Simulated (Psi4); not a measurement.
# CH3Cl (chloromethane) at 4 levels

We compute a comparison of 4 runs (B2PLYP/def2-TZVPP, CAM-B3LYP/def2-TZVPP, wB97M-V/def2-TZVPP, wB97X/def2-TZVPP) of CH3Cl (chloromethane). 

The calculation is run with Psi4 1.11.

**1. The system as given**

CH3Cl: 5 atoms, total charge 0, spin state singlet. As SMILES, `CCl`. The C1–H3 distance was set to 1.631 Å, away from the relaxed value. At this shape a bond of the SMILES string is far longer than usual.

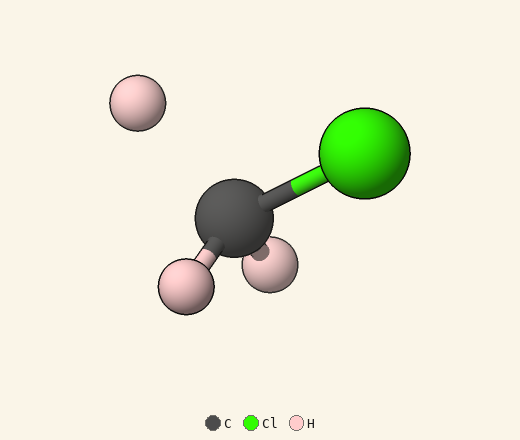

The structure, seen from a chosen angle (carbon dark grey, chlorine green, hydrogen pink).

**2. A single-point energy at B2PLYP/def2-TZVPP (density fitting for correlation) (run 1)**

Input file run.py:

```python
import psi4

psi4.set_memory(1600000000)
psi4.set_num_threads(1)
psi4.set_output_file('ch3cl.out', False)

molecule = psi4.geometry("""
0 1
C     -0.038947     0.372715    -0.345416
Cl     1.551353     0.071915    -1.069216
H     -0.284800    -0.715400     0.844700
H     -0.798047     0.265615    -1.116816
H     -0.051847     1.382415     0.058384
symmetry c1
""")

psi4.set_options({
    'basis': 'def2-TZVPP',
    'reference': 'rks',
    'puream': True,
    'e_convergence': 1e-09,
    'd_convergence': 1e-08,
    'scf_type': 'pk',
    'dft_radial_points': 99,
    'dft_spherical_points': 590,
    'num_frozen_docc': 6,
})

energy_value = psi4.energy("B2PLYP")
print('E =', round(energy_value, 9))
for k, v in sorted(psi4.core.scalar_variables().items()):
    print(f'{k:45s} {v:18.10f}')
```

On the command line:

```console
$ python run.py
```

ch3cl.out:

```text
[...]
  Running in c1 symmetry.
[...]
  Nuclear repulsion =   49.878094307413228
[...]
  Multiplicity = 1
[...]
  Nalpha       = 13
  Nbeta        = 13
[...]
    Number of basis functions: 115
[...]
   @RKS iter   1:  -499.68397728627355   -3.79217e-01   3.44995e-03 DIIS/ADIIS
[...]
   @RKS iter  10:  -499.76502350057899   -1.04023e-11   9.67569e-09 DIIS
[...]
    Orbital Energies [Eh]
    ---------------------
    Doubly Occupied:
       1A   -102.906992     2A    -10.715338     3A     -9.912033
       4A     -7.551713     5A     -7.545924     6A     -7.545714
       7A     -0.972440     8A     -0.759281     9A     -0.530402
      10A     -0.485993    11A     -0.441804    12A     -0.362909
      13A     -0.340570
[...]
  @RKS Final Energy:  -499.76502350057899
   => Energetics <=
    Nuclear Repulsion Energy =             49.8780943074132281
    One-Electron Energy =                -787.3391425937475105
    Two-Electron Energy =                 254.2264017735494406
    DFT Exchange-Correlation Energy =     -16.5303769877941420
    Empirical Dispersion Energy =           0.0000000000000000
    VV10 Nonlocal Energy =                  0.0000000000000000
    Total Energy =                       -499.7650235005789909
[...]
 Multipole Moments:
 ------------------------------------------------------------------------------------
     Multipole            Electronic (a.u.)      Nuclear  (a.u.)        Total (a.u.)
 ------------------------------------------------------------------------------------
 L = 1.  Multiply by 2.5417464519 to convert [e a0] to [Debye]
 Dipole X            :          3.9114558           -4.4812708           -0.5698150
 Dipole Y            :         -0.2741133            0.5076751            0.2335618
 Dipole Z            :         -2.2228178            2.3626328            0.1398150
 Magnitude           :                                                    0.6314970
[...]
```

The script printed:

```text
E = -499.891148716
B2PLYP DOUBLE-HYBRID CORRECTION ENERGY             -0.1261252157
B2PLYP TOTAL ENERGY                              -499.8911487163
CURRENT ENERGY                                   -499.8911487163
CURRENT REFERENCE ENERGY                         -499.7650235006
DD SOLVATION ENERGY                                 0.0000000000
DFT FUNCTIONAL TOTAL ENERGY                      -499.7650235006
DFT TOTAL ENERGY                                 -499.8911487163
DFT VV10 ENERGY                                     0.0000000000
DFT XC ENERGY                                     -16.5303769878
DOUBLE-HYBRID CORRECTION ENERGY                    -0.1261252157
GRID ELECTRONS ALPHA                               12.9999999919
GRID ELECTRONS BETA                                12.9999999919
GRID ELECTRONS TOTAL                               25.9999999838
NUCLEAR REPULSION ENERGY                           49.8780943074
ONE-ELECTRON ENERGY                              -787.3391425937
PCM POLARIZATION ENERGY                             0.0000000000
PE ENERGY                                           0.0000000000
SCF ITERATION ENERGY                             -499.7650235006
SCF ITERATIONS                                     10.0000000000
SCF TOTAL ENERGY                                 -499.7650235006
TWO-ELECTRON ENERGY                               254.2264017735
XC GRID RADIAL POINTS                              99.0000000000
XC GRID SPHERICAL POINTS                          590.0000000000
XC GRID TOTAL POINTS                           278523.0000000000
```

Wall time 11 s (1 thread of Intel Xeon 6975P-C (Granite Rapids), shared host); peak memory 0.68 GiB.

**3. Energy and gradient at CAM-B3LYP/def2-TZVPP (run 2)**

Input file ch3cl.py:

```python
import psi4

psi4.set_memory('1600 MB')
psi4.set_num_threads(1)
psi4.set_output_file('psi4.out', False)

molecule = psi4.geometry("""
C     -0.07359916     0.70432927    -0.65274164
Cl     2.93163229     0.13589965    -2.02052541
H     -0.53819400    -1.35191007     1.59625166
H     -1.50809026     0.50193960    -2.11047637
H     -0.09797663     2.61238574     0.11032977
units bohr
symmetry c1
""")

options = {'basis': 'def2-TZVPP', 'puream': True, 'e_convergence': 1e-09, 'd_convergence': 1e-08, 'scf_type': 'pk', 'dft_radial_points': 99, 'dft_spherical_points': 590}
psi4.set_options(options)

e = psi4.gradient("cam-b3lyp", molecule=molecule)
print('gradient / Eh bohr^-1')
print(e.np.round(6))
```

On the command line:

```console
$ python ch3cl.py
```

psi4.out:

```text
[...]
  Running in c1 symmetry.
[...]
  Nuclear repulsion =   49.878094376736271
[...]
  Multiplicity = 1
[...]
  Nalpha       = 13
  Nbeta        = 13
[...]
    Number of basis functions: 115
[...]
   @RKS iter   1:  -499.94634860021938   -3.54010e-01   4.04595e-03 ADIIS/DIIS
[...]
   @RKS iter  11:  -500.05011704547564   -3.18323e-12   3.17904e-09 DIIS
[...]
    Orbital Energies [Eh]
    ---------------------
    Doubly Occupied:
       1A   -101.591984     2A    -10.340920     3A     -9.525052
       4A     -7.287877     5A     -7.278930     6A     -7.278586
       7A     -0.939377     8A     -0.739625     9A     -0.528033
      10A     -0.490831    11A     -0.450564    12A     -0.367969
      13A     -0.349613
[...]
  @RKS Final Energy:  -500.05011704547564
   => Energetics <=
    Nuclear Repulsion Energy =             49.8780943767362714
    One-Electron Energy =                -787.4495479576478374
    Two-Electron Energy =                 263.7154986566509365
    DFT Exchange-Correlation Energy =     -26.1941621212149940
    Empirical Dispersion Energy =           0.0000000000000000
    VV10 Nonlocal Energy =                  0.0000000000000000
    Total Energy =                       -500.0501170454756448
[...]
 Multipole Moments:
 ------------------------------------------------------------------------------------
     Multipole            Electronic (a.u.)      Nuclear  (a.u.)        Total (a.u.)
 ------------------------------------------------------------------------------------
 L = 1.  Multiply by 2.5417464519 to convert [e a0] to [Debye]
 Dipole X            :          3.9232571           -4.4812708           -0.5580137
 Dipole Y            :         -0.2928048            0.5076751            0.2148703
 Dipole Z            :         -2.2125480            2.3626328            0.1500848
 Magnitude           :                                                    0.6165014
[...]
  -Total Gradient:
     Atom            X                  Y                   Z
    ------   -----------------  -----------------  -----------------
       1        0.004525287597     0.049616582121    -0.050010885815
       2        0.006288381527     0.000101016708    -0.004083870114
       3       -0.011140344251    -0.063977112472     0.067868772781
       4        0.000057438905     0.006981418029    -0.007045381917
       5        0.000269277093     0.007278040797    -0.006728609012
[...]
```

Standard output:

```text
gradient / Eh bohr^-1
[[ 4.5250e-03  4.9617e-02 -5.0011e-02]
 [ 6.2880e-03  1.0100e-04 -4.0840e-03]
 [-1.1140e-02 -6.3977e-02  6.7869e-02]
 [ 5.7000e-05  6.9810e-03 -7.0450e-03]
 [ 2.6900e-04  7.2780e-03 -6.7290e-03]]
```

Wall time 24 s (1 thread of Intel Xeon 6975P-C (Granite Rapids), shared host); peak memory 0.84 GiB.

Run 3 isn't shown in full; the table further down has it.

**4. Energy and gradient at wB97X/def2-TZVPP (run 4)**

Input file input.json:

```json
{
 "schema_name": "qcschema_input",
 "schema_version": 1,
 "molecule": {
  "schema_name": "qcschema_molecule",
  "schema_version": 2,
  "symbols": ["C", "Cl", "H", "H", "H"],
  "geometry": [-0.07359916, 0.70432927, -0.65274164, 2.93163229, 0.13589965, -2.02052541, -0.538194, -1.35191007, 1.59625166, -1.50809026, 0.5019396, -2.11047637, -0.09797663, 2.61238574, 0.11032977],
  "molecular_charge": 0,
  "molecular_multiplicity": 1,
  "fix_symmetry": "c1",
  "fix_com": true,
  "fix_orientation": true
 },
 "driver": "gradient",
 "model": {
  "method": "wb97x",
  "basis": "def2-TZVPP"
 },
 "keywords": {
  "reference": "rks",
  "puream": true,
  "e_convergence": 1e-09,
  "d_convergence": 1e-08,
  "scf_type": "pk",
  "dft_radial_points": 99,
  "dft_spherical_points": 590,
  "scf_properties": ["MAYER_INDICES", "DIPOLE", "MULLIKEN_CHARGES"]
 }
}
```

On the command line:

```console
$ psi4 --qcschema input.json -n 1 --memory 1600MB
```

stdout:

```text
[...]
  Running in c1 symmetry.
[...]
  Nuclear repulsion =   49.878094376736279
[...]
  Multiplicity = 1
[...]
  Nalpha       = 13
  Nbeta        = 13
[...]
    Number of basis functions: 115
[...]
   @RKS iter   1:  -499.98151112050567   -4.39137e-01   3.17470e-03 DIIS/ADIIS
[...]
   @RKS iter  11:  -500.04642294632623   -3.97904e-12   4.29325e-09 DIIS
[...]
  @RKS Final Energy:  -500.04642294632623
   => Energetics <=
    Nuclear Repulsion Energy =             49.8780943767362785
    One-Electron Energy =                -787.4525364477619860
    Two-Electron Energy =                 263.4019639226719960
    DFT Exchange-Correlation Energy =     -25.8739447979725128
    Empirical Dispersion Energy =           0.0000000000000000
    VV10 Nonlocal Energy =                  0.0000000000000000
    Total Energy =                       -500.0464229463262313
[...]
 Multipole Moments:
 ------------------------------------------------------------------------------------
     Multipole            Electronic (a.u.)      Nuclear  (a.u.)        Total (a.u.)
 ------------------------------------------------------------------------------------
 L = 1.  Multiply by 2.5417464519 to convert [e a0] to [Debye]
 Dipole X            :        -47.8211294           47.2518931           -0.5692363
 Dipole Y            :         -8.0815029            8.2986849            0.2171821
 Dipole Z            :         38.8242895          -38.6692767            0.1550127
 Magnitude           :                                                    0.6286708
[...]
  Mulliken Charges: (a.u.)
   Center  Symbol    Alpha    Beta     Spin     Total
       1     C     3.12162  3.12162  0.00000 -0.24324
       2    CL     8.55429  8.55429  0.00000 -0.10857
       3     H     0.46855  0.46855  0.00000  0.06290
       4     H     0.42777  0.42777  0.00000  0.14445
       5     H     0.42777  0.42777  0.00000  0.14446
   Total alpha = 13.00000, Total beta = 13.00000, Total charge = -0.00000
  Mayer Bond Indices:
[...]
  -Total Gradient:
     Atom            X                  Y                   Z
    ------   -----------------  -----------------  -----------------
       1        0.002515282357     0.052913154906    -0.051867104233
       2        0.008510986615    -0.000222467461    -0.005187516944
       3       -0.011866593476    -0.065833967576     0.070094402861
       4        0.000691983947     0.006990625957    -0.006080882247
       5        0.000146115683     0.006152854270    -0.006957675744
[...]
```

The result, in JSON:

```text
{
 "driver": "gradient",
 "model": {
  "method": "wb97x",
  "basis": "def2-TZVPP"
 },
 "success": true,
 "return_result": [0.0025152823568016375, 0.052913154906434, -0.05186710423288026, 0.008510986614671368, -0.00022246746095951758, -0.005187516944489781, -0.01186659347620579, -0.06583396757607443, 0.0700944028612733, 0.0006919839473153305, 0.006990625956644044, -0.006080882246655012, 0.00014611568252288548, 0.006152854270132957, -0.006957675744103151],
 "properties": {
  "calcinfo_nbasis": 115,
  "calcinfo_nmo": 115,
  "calcinfo_nalpha": 13,
  "calcinfo_nbeta": 13,
  "calcinfo_natom": 5,
  "nuclear_repulsion_energy": 49.87809437673628,
  "return_energy": -500.04642294632623,
  "return_gradient": [0.0025152823568016375, 0.052913154906434, -0.05186710423288026, 0.008510986614671368, -0.00022246746095951758, -0.005187516944489781, -0.01186659347620579, -0.06583396757607443, 0.0700944028612733, 0.0006919839473153305, 0.006990625956644044, -0.006080882246655012, 0.00014611568252288548, 0.006152854270132957, -0.006957675744103151],
  "scf_one_electron_energy": -787.452536447762,
  "scf_two_electron_energy": 263.401963922672,
  "scf_xc_energy": -25.873944797972513,
  "scf_dipole_moment": [-0.5692362991154027, 0.21718206243917315, 0.15501271936054195],
  "scf_total_energy": -500.04642294632623,
  "scf_total_gradient": [0.0025152823568016375, 0.052913154906434, -0.05186710423288026, 0.008510986614671368, -0.00022246746095951758, -0.005187516944489781, -0.01186659347620579, -0.06583396757607443, 0.0700944028612733, 0.0006919839473153305, 0.006990625956644044, -0.006080882246655012, 0.00014611568252288548, 0.006152854270132957, -0.006957675744103151],
  "scf_iterations": 11
 }
}
```

Wall time 22 s (1 thread of Intel Xeon 6975P-C (Granite Rapids), shared host); peak memory 0.84 GiB.

**5. The series**

| run | level | task | fitting correlation | energy (Eh) | HOMO energy (eV) | LUMO energy (eV) | HOMO–LUMO gap (eV) | wall time |
| --- | --- | --- | --- | --- | --- | --- | --- | --- |
| 1 | B2PLYP/def2-TZVPP (density fitting for correlation) | energy | density fitting | -499.891149 | -9.27 | 0.44 | 9.70 | 11 s |
| 2 | CAM-B3LYP/def2-TZVPP | gradient | – | -500.050117 | -9.51 | 0.25 | 9.76 | 24 s |
| 3 | wB97M-V/def2-TZVPP | energy | – | -500.008223 | -10.35 | 1.14 | 11.49 | 56 s |
| 4 | wB97X/def2-TZVPP | gradient | – | -500.046423 | -10.55 | 1.37 | 11.92 | 22 s |

**6. Outcome**

| quantity | value |
| --- | --- |
| run 4: total energy | -500.04642 Eh |
| run 4: dipole moment | 1.60 D |
| run 4: HOMO energy | -10.55 eV |
| run 4: LUMO energy | 1.37 eV |
| run 4: HOMO–LUMO gap | 11.92 eV |
| run 4: largest force on an atom | 4.982 eV/Å |

What this shows: Over runs 2, 3, 4 the dipole moment (its size) runs from 1.53 D (wB97M-V/def2-TZVPP) to 1.60 D (wB97X/def2-TZVPP). The HOMO–LUMO gap runs from 9.70 eV (B2PLYP/def2-TZVPP) to 11.92 eV (wB97X/def2-TZVPP). A double hybrid's value is that of its SCF part. Totals of different functionals can't be ranked against each other. All runs together took 1.9 min, the longest 56 s.
